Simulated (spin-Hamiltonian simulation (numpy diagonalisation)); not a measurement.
# An O⁻ hole: resonance fields against angle

Each point is a computed resonance of a hole on one oxygen ion (O⁻) at 34 GHz for one direction of the field in the xy plane. Spin S = 1/2; g = 2.0300, 2.0518 and 2.0037 along x, y and z; A⊥(¹⁷O) = 39.9 MHz and A∥(¹⁷O) = −303 MHz.

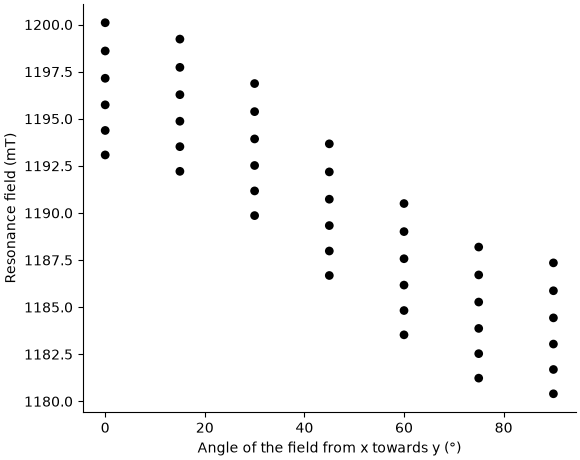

The ¹⁷O nucleus, with spin 5/2, splits the resonance into six. With the field along x the lines run from 1193.1 to 1200.1 mT, so |A| = g μ_B ΔB/h = 39.9 MHz for a mean step of 1.40 mT. With the field along y the lines run from 1180.4 to 1187.3 mT, so |A| = g μ_B ΔB/h = 39.9 MHz for a mean step of 1.39 mT.
